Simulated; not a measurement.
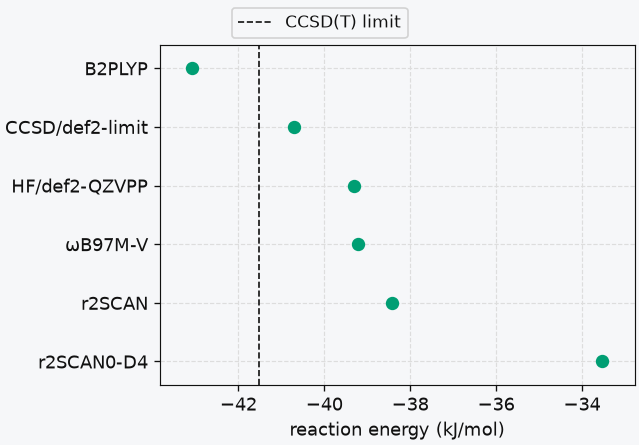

Electronic reaction energy of Ge₂H₆Te ([GeH3][Te][GeH3]) + CH₃F (CF) → GeH₃F ([F][GeH3]) + CH₆GeTe (C[Te][GeH3]) (SMILES in brackets) at several levels (functionals in def2-TZVPP unless a basis is named), isolated molecules at PBE0-D4 triple-zeta geometries, minima by their frequencies, no zero-point or thermal terms. The line is frozen-core CCSD(T) at the basis limit (MP2 extrapolated from triple and quadruple zeta, plus CCSD(T) less MP2 in a smaller set). B2PLYP holds a correlation term that converges slowly with the basis, so part of the distance to the limit is basis error. No dispersion term is added to B2PLYP and r2SCAN. Core potentials past Kr.

Q: What range do the values span, the line included?

A: From −43.1 kJ/mol (B2PLYP) to −33.5 kJ/mol (r2SCAN0-D4).

Q: What do zero-point energy and temperature add?

A: Zero-point change −2.6 kJ/mol; at 298.15 K and 1 bar the CCSD(T) limit plus thermal terms gives an enthalpy of reaction of −45.5 and a free energy of −45.1 kJ/mol (harmonic PBE0-D4 modes, ideal gas).

Known limits of this run: no scalar relativity up to krypton; outer-core shells are correlated without core-valence functions, which makes the correlated values less sure; spin-orbit coupling is left out, and with Te it can shift these values.
